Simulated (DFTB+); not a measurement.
**DFTB2-D4 run of C2H7NOS (SMILES NCC[SH]=O)**

What is the vertical singlet–triplet gap of C2H7NOS at DFTB2-D4? 

The results are computed with DFTB+ 25.1.

21 further runs of the same task are left out: 1 that didn't finish, 20 set aside as unsound or not needed.

### Step 1. The system as given

C2H7NOS has 12 atoms, charge 0, and is taken as a singlet. As SMILES, `NCC[SH]=O`. The shape is that of a GFN2-xTB optimisation. This is one conformer, not always the lowest.

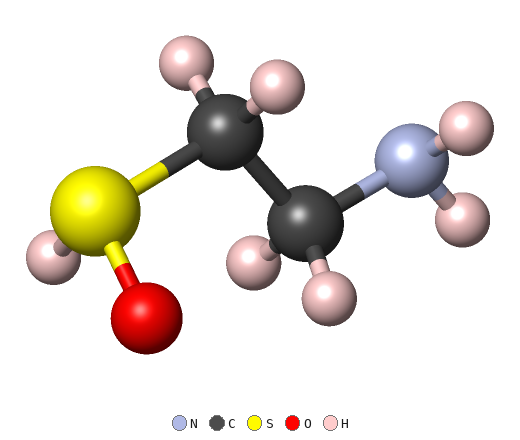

Viewed from a chosen angle; nitrogen light blue, carbon dark grey, sulfur yellow, oxygen red, hydrogen pink.

### Step 2. Energy and forces at DFTB2-D4

The input, input.xyz:

```xyz
12

N      0.059680     1.265190     1.393200
C     -0.382360     0.441200     0.278470
C      0.655530    -0.629280    -0.012860
S      0.181930    -1.615830    -1.506270
O     -0.216020    -0.655410    -2.532800
H      0.893780     1.784160     1.137490
H     -0.657920     1.938850     1.636170
H     -1.324280    -0.033700     0.572220
H     -0.561610     1.008320    -0.649880
H      1.621450    -0.175440    -0.237190
H      0.766990    -1.326700     0.813480
H     -1.037170    -2.001370    -0.892030
```

The input, dftb_in.hsd:

```
# DFTB2 energy and gradient
Geometry = xyzFormat {
  <<< "input.xyz"
}

Hamiltonian = DFTB {
  SCC = Yes
  SlaterKosterFiles = Type2FileNames {
    Prefix = "slakos/"
    Separator = ""
    Suffix = ".spl"
    LowerCaseTypeName = Yes
  }
  MaxAngularMomentum = {
    N = "p"
    C = "p"
    S = "d"
    O = "p"
    H = "s"
  }
  SCCTolerance = 1e-08
  MaxSCCIterations = 300
  Filling = Fermi {
    Temperature [Kelvin] = 300
  }
  SpinPolarisation = Colinear {
    UnpairedElectrons = 0
  }
  SpinConstants = {
    ShellResolvedSpin = No
    N = -0.026
    C = -0.023
    S = -0.016
    O = -0.028
    H = -0.072
  }
  Dispersion = DftD4 {
    s6 = 1.0
    s8 = 1.2916225
    s9 = 0.0
    a1 = 0.5965326
    a2 = 4.8778602
  }
}

Analysis = {
  PrintForces = Yes
}

Options = {
  WriteResultsTag = Yes
}

ParserOptions = {
  ParserVersion = 14
}
```

Started as:

```console
$ dftb+ > dftb.out
```

Output:

```text
|  DFTB+ development version (commit: a23bfb2)

Reading input file 'dftb_in.hsd'
Parser version: 14

--------------------------------------------------------------------------------
Reading SK-files:
./slakos/nn.spl
./slakos/nc.spl
./slakos/ns.spl
./slakos/no.spl
./slakos/nh.spl
./slakos/cc.spl
./slakos/cs.spl
./slakos/co.spl
./slakos/ch.spl
./slakos/ss.spl
./slakos/so.spl
./slakos/sh.spl
./slakos/oo.spl
./slakos/oh.spl
./slakos/hh.spl
Done.

Processed input in HSD format written to 'dftb_pin.hsd'

Starting initialization...
--------------------------------------------------------------------------------
OpenMP threads:              1
Chosen random seed:          198590444
Current stacksize:           unlimited
Mode:                        Static calculation
Self consistent charges:     Yes
SCC-tolerance:                 0.100000E-07
Max. scc iterations:                    300
Shell resolved Hubbard:      No
Spin polarisation:           Yes
Nr. of up electrons:            16.000000
Nr. of down electrons:          16.000000
Periodic boundaries:         No
Electronic solver:           Relatively robust
Mixer:                       Broyden mixer
Mixing parameter:                  0.200000
Nr. of chrg. vec. in memory:            300
Max. SCC-cycles:                        300
Electronic temperature:              0.950045E-03 H      0.258520E-01 eV
Initial charges:             Set automatically (system chrg:   0.000E+00)
Included shells:             N:  s, p
                             C:  s, p
                             S:  s, p, d
                             O:  s, p
                             H:  s
Using DFT-D4 dispersion corrections
Spin coupling constants:     N   1(s)-1(s):  -0.260000E-01
                             N   1(s)-2(p):  -0.260000E-01
                             N   2(p)-1(s):  -0.260000E-01
                             N   2(p)-2(p):  -0.260000E-01
                             C   1(s)-1(s):  -0.230000E-01
                             C   1(s)-2(p):  -0.230000E-01
                             C   2(p)-1(s):  -0.230000E-01
                             C   2(p)-2(p):  -0.230000E-01
                             S   1(s)-1(s):  -0.160000E-01
                             S   1(s)-2(p):  -0.160000E-01
                             S   1(s)-3(d):  -0.160000E-01
                             S   2(p)-1(s):  -0.160000E-01
                             S   2(p)-2(p):  -0.160000E-01
                             S   2(p)-3(d):  -0.160000E-01
                             S   3(d)-1(s):  -0.160000E-01
                             S   3(d)-2(p):  -0.160000E-01
                             S   3(d)-3(d):  -0.160000E-01
                             O   1(s)-1(s):  -0.280000E-01
                             O   1(s)-2(p):  -0.280000E-01
                             O   2(p)-1(s):  -0.280000E-01
                             O   2(p)-2(p):  -0.280000E-01
                             H   1(s)-1(s):  -0.720000E-01
Extra options:
                             Mulliken analysis
                             Force calculation
Force type                   original

--------------------------------------------------------------------------------

***  Geometry step: 0

 iSCC Total electronic   Diff electronic      SCC error
    1   -0.14568060E+02    0.00000000E+00    0.53584790E+00
    2   -0.14488221E+02   -0.14568060E+02    0.45600961E+00
    3   -0.14587108E+02    0.79838835E-01    0.15886567E+00
    4   -0.14600486E+02   -0.98887141E-01    0.36750363E-01
    5   -0.14600515E+02   -0.13377697E-01    0.25523919E-01
    6   -0.14600842E+02   -0.28553392E-04    0.10709615E-02
    7   -0.14600837E+02   -0.32781521E-03    0.33918302E-02
    8   -0.14600843E+02    0.54573086E-05    0.71038209E-03
    9   -0.14600843E+02   -0.60792797E-05    0.31817965E-03
   10   -0.14600843E+02   -0.18128512E-06    0.20261137E-03
   11   -0.14600843E+02   -0.25229316E-07    0.38871720E-04
   12   -0.14600843E+02   -0.15842591E-07    0.16322473E-05
   13   -0.14600843E+02   -0.57482197E-09    0.16567812E-06
   14   -0.14600843E+02   -0.54001248E-12    0.36786686E-07
   15   -0.14600843E+02   -0.12434498E-13    0.12032348E-07
   16   -0.14600843E+02    0.00000000E+00    0.32648262E-09

Total Energy:                      -14.1848047210 H         -385.9882 eV
Extrapolated to 0K:                -14.1848047210 H         -385.9882 eV
Total Mermin free energy:          -14.1848047210 H         -385.9882 eV
Force related energy:              -14.1848047210 H         -385.9882 eV

--------------------------------------------------------------------------------
--------------------------------------------------------------------------------
SCC                                    +       0.01 ( 84.0%)       0.03 ( 90.3%)
--------------------------------------------------------------------------------
Missing                                +       0.00 ( 16.0%)       0.00 (  9.7%)
Total                                  =       0.02 (100.0%)       0.03 (100.0%)
--------------------------------------------------------------------------------
```

detailed.out:

```text
Fermi distribution function

Calculation with static geometry

********************************************************************************
 iSCC Total electronic   Diff electronic      SCC error
   16   -0.14600843E+02    0.00000000E+00    0.32648262E-09
********************************************************************************

 Total charge:    -0.00000000

 Atomic gross charges (e)
 Atom           Charge
    1      -0.37953753
    2       0.02759185
    3      -0.13140783
    4       0.11617332
    5      -0.22421408
    6       0.16020805
    7       0.16097663
    8       0.04058697
    9       0.04026205
   10       0.07292427
   11       0.06851012
   12       0.04792619

Nr. of electrons (up):     16.00000000
Atom populations (up)
 Atom       Population
    1       2.68976876
    2       1.98620407
    3       2.06570392
    4       2.94191334
    5       3.11210704
    6       0.41989598
    7       0.41951169
    8       0.47970652
    9       0.47986897
   10       0.46353787
   11       0.46574494
   12       0.47603691

[... 130 lines left out ...]
Band energy:                        -6.9233487578 H         -188.3939 eV
[... 5 lines left out ...]
Spin  down
Fermi level:                        -0.1335238943 H           -3.6334 eV
Band energy:                        -6.9233487578 H         -188.3939 eV
TS:                                  0.0000000000 H            0.0000 eV
Band free energy (E-TS):            -6.9233487578 H         -188.3939 eV
Extrapolated E(0K):                 -6.9233487578 H         -188.3939 eV
Input / Output electrons (down):     16.0000000000     16.0000000000

Energy H0:                         -14.6168020876 H         -397.7434 eV
Energy SCC:                          0.0159588774 H            0.4343 eV
Energy SPIN:                         0.0000000000 H            0.0000 eV
Total Electronic energy:           -14.6008432102 H         -397.3092 eV
Repulsive energy:                    0.4199427310 H           11.4272 eV
Dispersion energy:                  -0.0039042418 H           -0.1062 eV
Total energy:                      -14.1848047210 H         -385.9882 eV
Extrapolated to 0:                 -14.1848047210 H         -385.9882 eV
Total Mermin free energy:          -14.1848047210 H         -385.9882 eV
Force related energy:              -14.1848047210 H         -385.9882 eV

Non-constrained calculation

SCC converged

Total Forces
    1     -0.002004411060     -0.014447777933     -0.010944385008
    2      0.012635105721     -0.002425910187      0.014787938358
    3     -0.005915235191     -0.003001431391     -0.008756514917
[... 8 lines of this table left out ...]
   12      0.008720113430     -0.000541390587     -0.007513183060

Maximal derivative component:        0.321613E-01 au

Dipole moment:    0.06090679    0.02170521    0.58933977 au
Dipole moment:    0.15480964    0.05516914    1.49795241 Debye
```

It took 0.12 s on 1 thread of Intel Xeon Platinum 8488C (Sapphire Rapids), shared host.

### Step 3. The triplet, same level

Changes to dftb_in.hsd since step 2:

```diff
@@ -1,4 +1,16 @@
-# DFTB2 energy and gradient
-Geometry = xyzFormat {
-  <<< "input.xyz"
+Geometry = GenFormat {
+  12 C
+  N C S O H
+     1  1      0.059680      1.265190      1.393200
+     2  2     -0.382360      0.441200      0.278470
+     3  2      0.655530     -0.629280     -0.012860
+     4  3      0.181930     -1.615830     -1.506270
+     5  4     -0.216020     -0.655410     -2.532800
+     6  5      0.893780      1.784160      1.137490
+     7  5     -0.657920      1.938850      1.636170
+     8  5     -1.324280     -0.033700      0.572220
+     9  5     -0.561610      1.008320     -0.649880
+    10  5      1.621450     -0.175440     -0.237190
+    11  5      0.766990     -1.326700      0.813480
+    12  5     -1.037170     -2.001370     -0.892030
 }
@@ -26,3 +38,3 @@
   SpinPolarisation = Colinear {
-    UnpairedElectrons = 0
+    UnpairedElectrons = 2
   }
@@ -53,4 +65,2 @@
 
-ParserOptions = {
-  ParserVersion = 14
-}
+InputVersion = 25.1
```

Started as:

```console
$ dftb+ > run.log
```

Output:

```text
|  DFTB+ development version (commit: a23bfb2)

Reading input file 'dftb_in.hsd'
Parser version: 14

--------------------------------------------------------------------------------
Reading SK-files:
./slakos/nn.spl
./slakos/nc.spl
./slakos/ns.spl
./slakos/no.spl
./slakos/nh.spl
./slakos/cc.spl
./slakos/cs.spl
./slakos/co.spl
./slakos/ch.spl
./slakos/ss.spl
./slakos/so.spl
./slakos/sh.spl
./slakos/oo.spl
./slakos/oh.spl
./slakos/hh.spl
Done.

Processed input in HSD format written to 'dftb_pin.hsd'

Starting initialization...
--------------------------------------------------------------------------------
OpenMP threads:              1
Chosen random seed:          198590707
Current stacksize:           unlimited
Mode:                        Static calculation
Self consistent charges:     Yes
SCC-tolerance:                 0.100000E-07
Max. scc iterations:                    300
Shell resolved Hubbard:      No
Spin polarisation:           Yes
Nr. of up electrons:            17.000000
Nr. of down electrons:          15.000000
Periodic boundaries:         No
Electronic solver:           Relatively robust
Mixer:                       Broyden mixer
Mixing parameter:                  0.200000
Nr. of chrg. vec. in memory:            300
Max. SCC-cycles:                        300
Electronic temperature:              0.950045E-03 H      0.258520E-01 eV
[... 1 set-up line as earlier in the session ...]
Included shells:             N:  s, p
                             C:  s, p
                             S:  s, p, d
                             O:  s, p
                             H:  s
Using DFT-D4 dispersion corrections
Spin coupling constants:     N   1(s)-1(s):  -0.260000E-01
                             N   1(s)-2(p):  -0.260000E-01
                             N   2(p)-1(s):  -0.260000E-01
                             N   2(p)-2(p):  -0.260000E-01
                             C   1(s)-1(s):  -0.230000E-01
                             C   1(s)-2(p):  -0.230000E-01
                             C   2(p)-1(s):  -0.230000E-01
                             C   2(p)-2(p):  -0.230000E-01
                             S   1(s)-1(s):  -0.160000E-01
                             S   1(s)-2(p):  -0.160000E-01
                             S   1(s)-3(d):  -0.160000E-01
                             S   2(p)-1(s):  -0.160000E-01
                             S   2(p)-2(p):  -0.160000E-01
                             S   2(p)-3(d):  -0.160000E-01
                             S   3(d)-1(s):  -0.160000E-01
                             S   3(d)-2(p):  -0.160000E-01
                             S   3(d)-3(d):  -0.160000E-01
                             O   1(s)-1(s):  -0.280000E-01
                             O   1(s)-2(p):  -0.280000E-01
                             O   2(p)-1(s):  -0.280000E-01
                             O   2(p)-2(p):  -0.280000E-01
                             H   1(s)-1(s):  -0.720000E-01
Extra options:
                             Mulliken analysis
                             Force calculation
Force type                   original

--------------------------------------------------------------------------------

***  Geometry step: 0

 iSCC Total electronic   Diff electronic      SCC error
    1   -0.14377477E+02    0.00000000E+00    0.88384143E+00
    2   -0.14320295E+02   -0.14377477E+02    0.55145766E+00
    3   -0.14407152E+02    0.57181657E-01    0.21616142E+00
[... 21 lines of this table left out ...]
   25   -0.14432715E+02   -0.13233858E-11    0.72110984E-08

Total Energy:                      -14.0166769948 H         -381.4132 eV
Extrapolated to 0K:                -14.0166801751 H         -381.4133 eV
Total Mermin free energy:          -14.0166833555 H         -381.4134 eV
Force related energy:              -14.0166833555 H         -381.4134 eV

--------------------------------------------------------------------------------
--------------------------------------------------------------------------------
SCC                                    +       0.02 ( 89.0%)       0.04 ( 95.6%)
--------------------------------------------------------------------------------
Missing                                +       0.00 ( 11.0%)       0.00 (  4.4%)
Total                                  =       0.02 (100.0%)       0.05 (100.0%)
--------------------------------------------------------------------------------
```

detailed.out:

```text
Fermi distribution function

Calculation with static geometry

********************************************************************************
 iSCC Total electronic   Diff electronic      SCC error
   25   -0.14432715E+02   -0.13233858E-11    0.72110984E-08
********************************************************************************

 Total charge:     0.00000000

 Atomic gross charges (e)
 Atom           Charge
    1      -0.35362581
    2       0.03223682
    3      -0.13794890
    4      -0.00721765
    5      -0.14623520
    6       0.16508961
    7       0.16626977
    8       0.04378902
    9       0.04272670
   10       0.06912968
   11       0.06768956
   12       0.05809639

Nr. of electrons (up):     17.00000000
Atom populations (up)
 Atom       Population
    1       2.70404782
    2       1.99673687
    3       2.13059992
    4       3.72566486
    5       3.17163666
    6       0.41669578
    7       0.41828570
    8       0.47808061
    9       0.48108293
   10       0.46111072
   11       0.46218879
   12       0.55386935

[... 130 lines left out ...]
Band energy:                        -7.0897171595 H         -192.9210 eV
[... 5 lines left out ...]
Spin  down
Fermi level:                        -0.2201035675 H           -5.9893 eV
Band energy:                        -6.6275910306 H         -180.3459 eV
TS:                                  0.0000001877 H            0.0000 eV
Band free energy (E-TS):            -6.6275912183 H         -180.3459 eV
Extrapolated E(0K):                 -6.6275911245 H         -180.3459 eV
Input / Output electrons (down):     15.0000000000     15.0000000000

Energy H0:                         -14.4259953773 H         -392.5513 eV
Energy SCC:                          0.0117242131 H            0.3190 eV
Energy SPIN:                        -0.0184443198 H           -0.5019 eV
Total Electronic energy:           -14.4327154840 H         -392.7342 eV
Repulsive energy:                    0.4199427310 H           11.4272 eV
Dispersion energy:                  -0.0039042418 H           -0.1062 eV
Total energy:                      -14.0166769948 H         -381.4132 eV
Extrapolated to 0:                 -14.0166801751 H         -381.4133 eV
Total Mermin free energy:          -14.0166833555 H         -381.4134 eV
Force related energy:              -14.0166833555 H         -381.4134 eV

Non-constrained calculation

SCC converged

Total Forces
    1     -0.003718892049     -0.015958072549     -0.017141167823
    2      0.010665970859     -0.000181943937      0.018641243721
    3     -0.000282729717      0.009782888704      0.006871363404
[... 8 lines of this table left out ...]
   12     -0.008719878173      0.002566145642      0.003171229852

Maximal derivative component:        0.369191E-01 au

Dipole moment:   -0.06359846    0.38069425    0.64874747 au
Dipole moment:   -0.16165117    0.96762835    1.64895172 Debye
```

Wall time 0.12 s (1 thread of Intel Xeon Platinum 8488C (Sapphire Rapids), shared host).

### Step 4. Outcome

At DFTB2-D4:

| quantity | value |
| --- | --- |
| singlet: total energy | -14.18480 Eh |
| singlet: dipole moment | 1.51 D |
| singlet: HOMO energy | -5.95 eV |
| singlet: LUMO energy | -1.32 eV |
| singlet: HOMO–LUMO gap | 4.64 eV |
| singlet: dispersion energy | -10.25 kJ/mol |
| singlet: largest force on an atom | 1.918 eV/Å |
| triplet: total energy | -14.01668 Eh |
| triplet: dipole moment | 1.92 D |
| triplet: HOMO energy (as the program lists it) | -1.46 eV |
| triplet: LUMO energy (as the program lists it) | -1.05 eV |
| triplet: dispersion energy | -10.25 kJ/mol |
| triplet: largest force on an atom | 2.029 eV/Å |
| vertical energy of the triplet above the singlet | 4.575 eV |

In words: At this shape the triplet lies 4.57 eV (441 kJ/mol) above the singlet. The largest force (singlet) is 1.92 eV/Å: the shape isn't a stationary point for this species at this level. The dipole (singlet) comes from point charges on the atoms alone, without atomic dipoles, so it is partial. The dipole (triplet) comes from point charges on the atoms alone, without atomic dipoles, so it is partial.
